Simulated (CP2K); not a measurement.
# Si3H8 (trisilane) at Pade/SZV-MOLOPT-SR-GTH (core potential)

What is the vertical singlet–triplet gap of Si3H8 (trisilane) at Pade/SZV-MOLOPT-SR-GTH (core potential)? 

Program for the calculation: CP2K 2026.2.

### 1 The structure to begin with

Si3H8: 11 atoms, total charge 0, spin state singlet. As SMILES, `[SiH3][SiH2][SiH3]`. Geometry: relaxed at PBE0-D4/def2-TZVP.

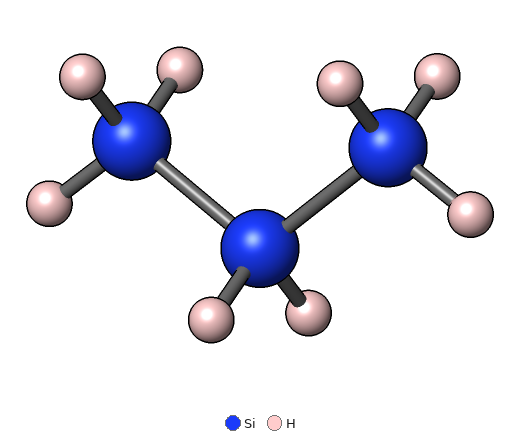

The structure, seen from a chosen angle (silicon blue, hydrogen pink).

### 2 A single-point energy at Pade/SZV-MOLOPT-SR-GTH (core potential)

Contents of run.inp:

```
&GLOBAL
  PROJECT run
  RUN_TYPE ENERGY
  PRINT_LEVEL MEDIUM
&END GLOBAL
&FORCE_EVAL
  METHOD Quickstep
  &DFT
    BASIS_SET_FILE_NAME BASIS_MOLOPT
    POTENTIAL_FILE_NAME GTH_POTENTIALS
    ! Quickstep
    &QS
      METHOD GPW
      EPS_DEFAULT 1.0E-10
    &END QS
    ! real-space grids
    &MGRID
      CUTOFF 400
      REL_CUTOFF 50
      NGRIDS 4
    &END MGRID
    ! isolated system
    &POISSON
      PERIODIC NONE
      POISSON_SOLVER MULTIPOLE
    &END POISSON
    ! SCF settings
    &SCF
      SCF_GUESS ATOMIC
      EPS_SCF 1.0E-06
      MAX_SCF 50
      &OT
        MINIMIZER DIIS
        PRECONDITIONER FULL_ALL
      &END OT
      &OUTER_SCF
        EPS_SCF 1.0E-06
        MAX_SCF 10
      &END OUTER_SCF
    &END SCF
    ! exchange and correlation
    &XC
      &XC_FUNCTIONAL PADE
      &END XC_FUNCTIONAL
    &END XC
    ! extra output
    &PRINT
      &MOMENTS
        PERIODIC F
        REFERENCE COM
        MAX_MOMENT 1
      &END MOMENTS
      &MO_CUBES
        NLUMO 1
        NHOMO -1
        WRITE_CUBE F
      &END MO_CUBES
      &HIRSHFELD OFF
      &END HIRSHFELD
    &END PRINT
  &END DFT
  ! atoms, cell and kinds
  &SUBSYS
    &CELL
      ABC 12.2 11.3 10.7
      PERIODIC NONE
    &END CELL
    &COORD
      SCALED T
      Si   0.39577418   0.61956549   0.42986869
      Si   0.46380697   0.42717345   0.45126589
      Si   0.63548730   0.43008496   0.54837523
      H    0.28648893   0.61965310   0.36820047
      H    0.47270369   0.69157522   0.35334533
      H    0.38512090   0.67561504   0.55509393
      H    0.47357500   0.37116814   0.32567336
      H    0.38611762   0.35518230   0.52722009
      H    0.62598074   0.48490442   0.67432664
      H    0.71351107   0.50142832   0.47259953
      H    0.68037910   0.30842478   0.56258271
    &END COORD
    &KIND Si
      BASIS_SET SZV-MOLOPT-SR-GTH-q4
      POTENTIAL GTH-PADE-q4
    &END KIND
    &KIND H
      BASIS_SET SZV-MOLOPT-SR-GTH-q1
      POTENTIAL GTH-PADE-q1
    &END KIND
  &END SUBSYS
&END FORCE_EVAL
```

Launch:

```console
OMP_NUM_THREADS=1 cp2k.psmp -i run.inp -o run.out
```

The log of the run:

```text
CP2K| version string:                                       CP2K version 2026.2
[...]
 GLOBAL| Method name                                                        CP2K
[...]
 GLOBAL| Run type                                                         ENERGY
[...]
 DFT| Spin restricted Kohn-Sham (RKS) calculation                            RKS
 DFT| Multiplicity                                                             1
[...]
 DFT| Charge                                                                   0
[...]
 FUNCTIONAL| PADE:
 QS| Method:                                                                 GPW
[...]
 QS| Density cutoff [a.u.]:                                                200.0
[...]
 QS| Relative density cutoff [a.u.]:                                        25.0
[...]
                             - Atoms:                                         11
[...]
                             - Spherical basis functions:                     20
[...]
 Number of electrons:                                                         20
[...]
     1 OT DIIS     0.15E+00    0.5     0.42826965       -14.7317869587 -1.47E+01
[...]
     6 OT DIIS     0.15E+00    0.7     0.00000016       -16.3084426730 -3.57E-11
  *** SCF run converged in     6 steps ***
[...]
  Overlap energy of the core charge distribution:               0.00000006731878
  Self energy of the core charge distribution:                -42.05776895537820
  Core Hamiltonian energy:                                     10.39958282143462
  Hartree energy:                                              21.48659211880813
  Exchange-correlation energy:                                 -6.13684872520551
  Total energy:                                               -16.30844267302219
[...]
                     Mulliken Population Analysis
 #  Atom  Element  Kind  Atomic population                           Net charge
       1     Si       1          4.254279                             -0.254279
       2     Si       1          4.186571                             -0.186571
       3     Si       1          4.254213                             -0.254213
       4     H        2          0.914075                              0.085925
       5     H        2          0.914084                              0.085916
       6     H        2          0.913990                              0.086010
       7     H        2          0.910415                              0.089585
       8     H        2          0.910407                              0.089593
       9     H        2          0.913916                              0.086084
      10     H        2          0.914049                              0.085951
      11     H        2          0.914001                              0.085999
 # Total charge                             20.000000                 -0.000000
[...]
  Dipole moment [Debye]
    X=  0.4061442E-02 Y=  0.3345694E-02 Z=  0.3832509E-02  Total=      0.0065098
[...]
 HOMO - LUMO gap [eV] :    8.666590
 ENERGY| Total FORCE_EVAL ( QS ) energy [hartree]            -16.308442673022189
[...]
```

Wall time 41 s (1 thread of Arm Neoverse V1, shared host); peak memory 0.96 GiB.

### 3 The triplet at the same level

Contents of run.inp:

```
&GLOBAL
 PROJECT run
 RUN_TYPE ENERGY
 PRINT_LEVEL MEDIUM
&END GLOBAL

&FORCE_EVAL
 METHOD QS
 &DFT
  BASIS_SET_FILE_NAME BASIS_MOLOPT
  POTENTIAL_FILE_NAME GTH_POTENTIALS
  CHARGE 0
  MULTIPLICITY 3
  UKS T
  &QS
   METHOD GPW
   EPS_DEFAULT 1.0E-10
  &END QS
  &MGRID
   CUTOFF 400
   REL_CUTOFF 50
   NGRIDS 4
  &END MGRID
  &POISSON
   PERIODIC NONE
   POISSON_SOLVER MULTIPOLE
  &END POISSON
  &SCF
   SCF_GUESS ATOMIC
   EPS_SCF 1.0E-06
   MAX_SCF 40
   &OT ON
    MINIMIZER DIIS
    PRECONDITIONER FULL_SINGLE_INVERSE
   &END OT
   &OUTER_SCF
    EPS_SCF 1.0E-06
    MAX_SCF 10
   &END OUTER_SCF
  &END SCF
  &XC
   &XC_FUNCTIONAL PADE
   &END XC_FUNCTIONAL
  &END XC
  &PRINT
   &MOMENTS
    PERIODIC F
    REFERENCE COM
    MAX_MOMENT 1
   &END MOMENTS
   &MO_CUBES
    NLUMO 3
    NHOMO -1
    WRITE_CUBE F
   &END MO_CUBES
   &HIRSHFELD OFF
   &END HIRSHFELD
  &END PRINT
 &END DFT
 &SUBSYS
  &CELL
   ABC [angstrom] 12.2 11.3 10.7
   PERIODIC NONE
  &END CELL
  &COORD
   Si    -1.292570     1.366730    -0.525270
   Si    -0.462570    -0.807300    -0.296320
   Si     1.631930    -0.774400     0.742750
   H     -2.625850     1.367720    -1.185120
   H     -0.354030     2.180440    -1.344070
   H     -1.422540     2.000090     0.814640
   H     -0.343400    -1.440160    -1.640160
   H     -1.410380    -1.620800     0.516390
   H      1.515950    -0.154940     2.090430
   H      2.583820     0.031780    -0.068050
   H      2.179610    -2.149160     0.894770
  &END COORD
  &TOPOLOGY
   &CENTER_COORDINATES
   &END CENTER_COORDINATES
  &END TOPOLOGY
  &KIND Si
   BASIS_SET SZV-MOLOPT-SR-GTH-q4
   POTENTIAL GTH-PADE-q4
  &END KIND
  &KIND H
   BASIS_SET SZV-MOLOPT-SR-GTH-q1
   POTENTIAL GTH-PADE-q1
  &END KIND
 &END SUBSYS
&END FORCE_EVAL
```

Launch:

```console
OMP_NUM_THREADS=1 cp2k.psmp run.inp > run.out
```

The log of the run:

```text
CP2K| version string:                                       CP2K version 2026.2
[...]
 GLOBAL| Method name                                                        CP2K
[...]
 GLOBAL| Run type                                                         ENERGY
[...]
 DFT| Spin unrestricted (spin-polarized) Kohn-Sham calculation               UKS
 DFT| Multiplicity                                                             3
[...]
 DFT| Charge                                                                   0
[...]
 FUNCTIONAL| PADE:
 QS| Method:                                                                 GPW
[...]
 QS| Density cutoff [a.u.]:                                                200.0
[...]
 QS| Relative density cutoff [a.u.]:                                        25.0
[...]
                             - Atoms:                                         11
[...]
                             - Spherical basis functions:                     20
[...]
 Number of electrons:                                                         11
[...]
     1 OT DIIS     0.80E-01    1.1     0.12559322       -14.5060641456 -1.45E+01
[...]
    19 OT DIIS     0.80E-01    1.5     0.00000094       -16.0045724628 -3.34E-10
  *** SCF run converged in    19 steps ***
[...]
  Overlap energy of the core charge distribution:               0.00000006731880
  Self energy of the core charge distribution:                -42.05776895537820
  Core Hamiltonian energy:                                     10.87249445469332
  Hartree energy:                                              21.35194810851219
  Exchange-correlation energy:                                 -6.17124613795407
  Total energy:                                               -16.00457246280795
[...]
                     Mulliken Population Analysis
 #  Atom  Element  Kind  Atomic population (alpha,beta) Net charge  Spin moment
       1     Si       1         2.264794     1.992459    -0.257253     0.272336
       2     Si       1         2.542156     1.631580    -0.173736     0.910575
       3     Si       1         2.517458     1.744948    -0.262406     0.772510
       4     H        2         0.498901     0.413488     0.087611     0.085414
       5     H        2         0.453452     0.461855     0.084693    -0.008403
       6     H        2         0.453392     0.461796     0.084813    -0.008404
       7     H        2         0.445888     0.469455     0.084657    -0.023567
       8     H        2         0.445865     0.469421     0.084714    -0.023556
       9     H        2         0.448664     0.462506     0.088829    -0.013842
      10     H        2         0.448693     0.462616     0.088692    -0.013923
      11     H        2         0.480737     0.429876     0.089387     0.050860
 # Total charge and spin       11.000000     9.000000     0.000000     2.000000
[...]
  Dipole moment [Debye]
    X= -0.9173761E-01 Y= -0.1998093E+00 Z= -0.6016299E-01  Total=      0.2279455
[...]
 HOMO - LUMO gap [eV] :    0.541074
 ENERGY| Total FORCE_EVAL ( QS ) energy [hartree]            -16.004572462807953
[...]
```

Run time: 94 s. Hardware: 1 thread of Arm Neoverse V1, shared host; peak memory 1.1 GiB.

### 4 Summary of results

Level: Pade/SZV-MOLOPT-SR-GTH (core potential).

| quantity | value |
| --- | --- |
| singlet: total energy | -16.30844 Eh |
| singlet: dipole moment | 0.01 D |
| singlet: HOMO energy | -6.75 eV |
| singlet: LUMO energy | 1.92 eV |
| singlet: HOMO–LUMO gap | 8.67 eV |
| triplet: total energy | -16.00457 Eh |
| triplet: dipole moment | 0.23 D |
| triplet: ⟨S²⟩ | 2.002 |
| vertical energy of the triplet above the singlet | 8.269 eV |

In words: At this shape the triplet lies 8.27 eV (191 kcal/mol) above the singlet. In a minimal basis such a difference can be off by several eV, whatever the method.
